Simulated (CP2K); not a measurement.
# SnHClOF (SMILES [OH][Sn]([F])[Cl]), step by step

We compute a structure relaxation (PM6), then molecular dynamics (PM6) of SnHClOF. 

Program for the calculation: CP2K 2026.2.

2 further runs of the same task are left out: 2 set aside as unsound or not needed.

### Step 1. Starting point

The species is SnHClOF (5 atoms), meant as a doublet with charge 0. SMILES: `[OH][Sn]([F])[Cl]`. The shape comes from GFN2-xTB, which is rough for such elements, and wasn't checked as a minimum. This is one conformer, not always the lowest. The run starts from this shape.

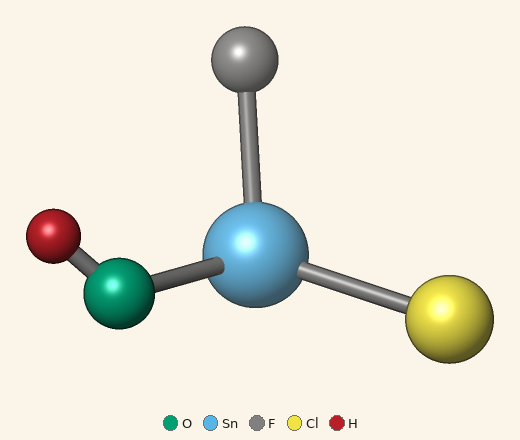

Viewed from a chosen angle; oxygen teal, tin blue, fluorine grey, chlorine yellow, hydrogen red.

### Step 2. A structure relaxation at PM6 (run 1)

The input, molecule.inp:

```
&GLOBAL
  PROJECT_NAME molecule
  RUN_TYPE GEO_OPT
  PRINT_LEVEL LOW
&END GLOBAL

&FORCE_EVAL
  METHOD QS
  &DFT
    CHARGE 0
    MULTIPLICITY 2
    LSD T
    &QS
      METHOD PM6
      EPS_DEFAULT 1.0E-10
      &SE
        &COULOMB
          CUTOFF [angstrom] 50
          RC_RANGE [angstrom] 0
        &END COULOMB
        &EXCHANGE
          CUTOFF [angstrom] 50
          RC_RANGE [angstrom] 0
        &END EXCHANGE
      &END SE
    &END QS
    &POISSON
      PERIODIC NONE
      POISSON_SOLVER ANALYTIC
    &END POISSON
    &SCF
      SCF_GUESS ATOMIC
      EPS_SCF 1.0E-07
      MAX_SCF 100
      ADDED_MOS 2
      &DIAGONALIZATION
        ALGORITHM STANDARD
      &END DIAGONALIZATION
      &MIXING
        METHOD DIRECT_P_MIXING
        ALPHA 0.4
      &END MIXING
    &END SCF
    &PRINT
      &MOMENTS
        PERIODIC F
        REFERENCE COM
        MAX_MOMENT 1
      &END MOMENTS
      &MULLIKEN OFF
      &END MULLIKEN
      &HIRSHFELD OFF
      &END HIRSHFELD
    &END PRINT
  &END DFT
  &SUBSYS
    &CELL
      ABC [angstrom] 11.1 11 11.1
      PERIODIC NONE
    &END CELL
    &COORD
      O      4.746515     6.205375     4.272565
      Sn     5.669285     4.813365     5.525145
      F      7.092675     6.055075     6.511725
      Cl     4.007325     4.018295     7.091955
      H      5.240975     6.981705     4.008045
    &END COORD
  &END SUBSYS
&END FORCE_EVAL

&MOTION
  &GEO_OPT
    OPTIMIZER LBFGS
    MAX_ITER 100
    MAX_FORCE 4.5E-04
    RMS_FORCE 3.0E-04
  &END GEO_OPT
  &PRINT
    &TRAJECTORY
      &EACH
        GEO_OPT 1
      &END EACH
    &END TRAJECTORY
    &FORCES ON
      &EACH
        GEO_OPT 1
      &END EACH
    &END FORCES
    &RESTART OFF
    &END RESTART
    &RESTART_HISTORY OFF
    &END RESTART_HISTORY
  &END PRINT
&END MOTION
```

Started as:

```bash
OMP_NUM_THREADS=1 cp2k.psmp -i molecule.inp -o molecule.out
```

Output:

```text
CP2K| version string:                                       CP2K version 2026.2
[...]
 GLOBAL| Method name                                                        CP2K
[...]
 GLOBAL| Run type                                                        GEO_OPT
[...]
                             - Atoms:                                          5
[...]
                             - Spherical basis functions:                     22
[...]
 Number of electrons:                                                         13
[...]
     1 P_Mix/Diag. 0.40E+00    0.0     0.49241134       -37.6861749583 -3.77E+01
[...]
  *** SCF run converged in    25 steps ***
[...]
 ENERGY| Total FORCE_EVAL ( QS ) energy [hartree]            -40.629027227867638
[...]
 OPT| Step number                                                              1
[...]
 OPT| Total energy [hartree]                                      -40.6417582560
[...]
 OPT| Step number                                                             17
[...]
 OPT| Total energy [hartree]                                      -40.6446041577
[...]
 OPT| Step number                                                             18
[...]
 OPT| Total energy [hartree]                                      -40.6446042266
[...]
 ***                    GEOMETRY OPTIMIZATION COMPLETED                      ***
[...]
    15 DIIS/Diag.  0.67E-07    0.0     0.00000009       -40.6446042266  7.82E-14
  *** SCF run converged in    15 steps ***
  Core-core repulsion energy [eV]:                           1134.44450215475808
  Core Hamiltonian energy [eV]:                             -1879.25934393375883
  Two-electron integral energy [eV]:                         -722.36217105585706
  Electronic energy [eV]:                                   -2240.44042946168747
  Total energy [eV]:                                        -1105.99592730692939
  Atomic reference energy [eV]:                              1100.82978958434182
  Heat of formation [kcal/mol]:                              -119.13397549686978
[...]
 SE_DIPOLE| Moment [Debye]         -1.10502427       0.64517905       3.35560201
 SE_DIPOLE| Derivative [a.u.]       0.00000000       0.00000000       0.00000000
 ENERGY| Total FORCE_EVAL ( QS ) energy [hartree]            -40.644604226567161
[...]
```

Wall time 1.1 s (1 thread of Arm Neoverse V1, shared host).

Steps, from the record of the run:

```tsv
step	energy from the first frame kept (eV)	largest force (eV/Å)
1	0.0000	1.1058
2	-0.0573	0.3282
3	-0.0666	0.1949
4	-0.0703	0.2167
5	-0.0745	0.0852
6	-0.0760	0.0319
7	-0.0762	0.0332
8	-0.0764	0.0258
9	-0.0767	0.0191
10	-0.0768	0.0781
11	-0.0771	0.0326
12	-0.0772	0.0177
13	-0.0772	0.0157
14	-0.0773	0.0443
15	-0.0774	0.0164
16	-0.0774	0.0057
17	-0.0774	0.0067
18	-0.0774	0.0045
19	-0.0774	0.0045
```

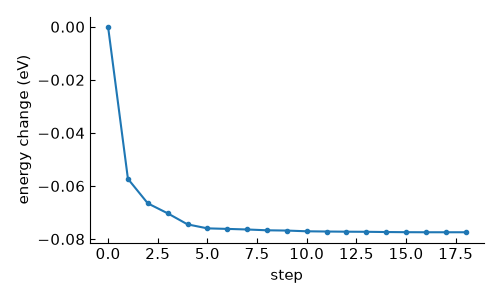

Energy along the run.

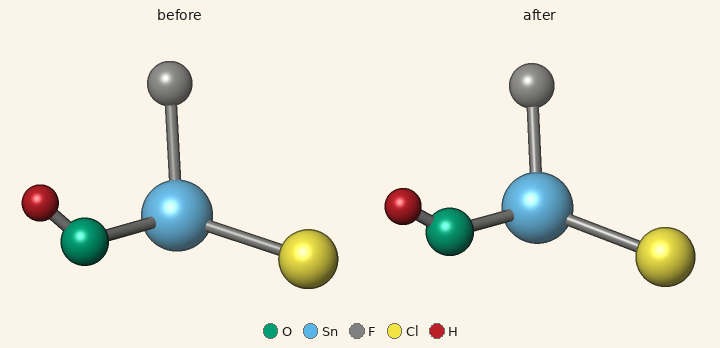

Before and after, at one scale.

After the run. Bond lengths: O1–Sn2 1.840 Å, Sn2–F3 1.986 Å, Sn2–Cl4 2.345 Å, O1–H5 0.913 Å. Angles: O1–Sn2–F3 104.6°, O1–Sn2–Cl4 113.7°, F3–Sn2–Cl4 114.7°, Sn2–O1–H5 138.6°.

### Step 3. A short trajectory at PM6 (NVE dynamics) (run 2)

The input, run.inp:

```
&GLOBAL
 PROJECT run
 RUN_TYPE MD
 PRINT_LEVEL LOW
 SEED 6432
&END GLOBAL

&MOTION
 &MD
  ENSEMBLE NVE
  STEPS 80
  TIMESTEP 0.5
  TEMPERATURE 800
 &END MD
 &PRINT
  &TRAJECTORY
   &EACH
    MD 1
   &END EACH
  &END TRAJECTORY
  &FORCES ON
   &EACH
    MD 1
   &END EACH
  &END FORCES
  &RESTART OFF
  &END RESTART
  &RESTART_HISTORY OFF
  &END RESTART_HISTORY
 &END PRINT
&END MOTION

&FORCE_EVAL
 METHOD QUICKSTEP
 &DFT
  MULTIPLICITY 2
  UKS T
  &QS
   METHOD PM6
   EPS_DEFAULT 1.0E-10
   &SE
    &COULOMB
     CUTOFF [angstrom] 50
     RC_RANGE [angstrom] 0
    &END COULOMB
    &EXCHANGE
     CUTOFF [angstrom] 50
     RC_RANGE [angstrom] 0
    &END EXCHANGE
   &END SE
  &END QS
  &POISSON
   PERIODIC NONE
   POISSON_SOLVER ANALYTIC
  &END POISSON
  &SCF
   SCF_GUESS ATOMIC
   EPS_SCF 1.0E-07
   MAX_SCF 100
   ADDED_MOS 2
   &DIAGONALIZATION
    ALGORITHM STANDARD
   &END DIAGONALIZATION
   &MIXING
    METHOD DIRECT_P_MIXING
    ALPHA 0.4
   &END MIXING
  &END SCF
  &PRINT
   &MOMENTS
    PERIODIC F
    REFERENCE COM
    MAX_MOMENT 1
   &END MOMENTS
   &MULLIKEN OFF
   &END MULLIKEN
   &HIRSHFELD OFF
   &END HIRSHFELD
  &END PRINT
 &END DFT
 &SUBSYS
  &CELL
   ABC 11 10.9 11
   PERIODIC NONE
  &END CELL
  &COORD
   O      4.860195     6.103473     4.353353
   Sn     5.569123     4.916737     5.568295
   F      7.022154     5.929841     6.466063
   Cl     3.977846     3.991136     7.021100
   H      5.072858     6.908864     3.978900
  &END COORD
 &END SUBSYS
&END FORCE_EVAL
```

Started as:

```bash
OMP_NUM_THREADS=1 cp2k.psmp run.inp > run.out
```

Output:

```text
CP2K| version string:                                       CP2K version 2026.2
[...]
 GLOBAL| Method name                                                        CP2K
[...]
 GLOBAL| Run type                                                             MD
[...]
                             - Atoms:                                          5
[...]
                             - Spherical basis functions:                     22
[...]
 Number of electrons:                                                         13
[...]
     1 P_Mix/Diag. 0.40E+00    0.0     0.48583828       -37.4951473103 -3.75E+01
[...]
  *** SCF run converged in    21 steps ***
[...]
 ENERGY| Total FORCE_EVAL ( QS ) energy [hartree]            -40.644604226667909
[...]
 MD| Step number                                                               1
[...]
    10 DIIS/Diag.  0.40E-07    0.0     0.00000005       -40.6387429202 -5.97E-13
  *** SCF run converged in    10 steps ***
  Core-core repulsion energy [eV]:                           1132.36834521878063
  Core Hamiltonian energy [eV]:                             -1878.84691133226056
  Two-electron integral energy [eV]:                         -718.71573387070725
  Electronic energy [eV]:                                   -2238.20477826761407
  Total energy [eV]:                                        -1105.83643304883367
  Atomic reference energy [eV]:                              1100.82978958434182
  Heat of formation [kcal/mol]:                              -115.45595023773181
[...]
 SE_DIPOLE| Moment [Debye]         -1.26262221       1.33190404       4.42321908
 SE_DIPOLE| Derivative [a.u.]       0.00009031      -0.00026338      -0.00006518
 ENERGY| Total FORCE_EVAL ( QS ) energy [hartree]            -40.638742920176583
[...]
 MD| Temperature [K]                             388.849013           573.604467
[...]
```

Wall time 3.3 s (1 thread of Arm Neoverse V1, shared host).

The path in brief:

```tsv
step	potential energy change (eV)	largest force (eV/Å)	temperature (K)
0	0.0000	0.0044	800
4	0.0048	0.2848	788
8	0.0161	0.4879	758
12	0.0261	0.5850	733
16	0.0348	0.6940	710
20	0.0478	0.8100	677
24	0.0626	0.8923	639
28	0.0744	0.9383	608
32	0.0858	0.9483	579
36	0.0976	0.9243	548
40	0.1040	0.8688	532
44	0.1062	0.7830	526
48	0.1103	0.6675	516
52	0.1146	0.5287	505
56	0.1152	0.3616	503
60	0.1174	0.2525	497
64	0.1244	0.3616	479
68	0.1309	0.5167	463
72	0.1370	0.7470	447
76	0.1475	0.9594	420
80	0.1595	1.1453	389
```

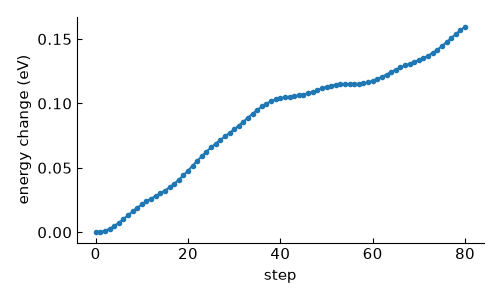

Energy along the run.

### Step 4. What came out

| quantity | value |
| --- | --- |
| run 1, PM6: total energy at the end | -40.64460 Eh |
| run 1, PM6: dipole moment | 3.59 D |
| run 1, PM6: heat of formation | -119.1 kcal/mol |
| run 2, PM6: potential energy of the last frame | -40.63874 Eh |

**Reading.** The optimisation (run 1, PM6) took 18 steps. The run spans only 40 fs, so it is not equilibrated: the temperature averages 481 K over its second half, against 800 K at the start, as kinetic energy flows into the vibrations of a start near a minimum.
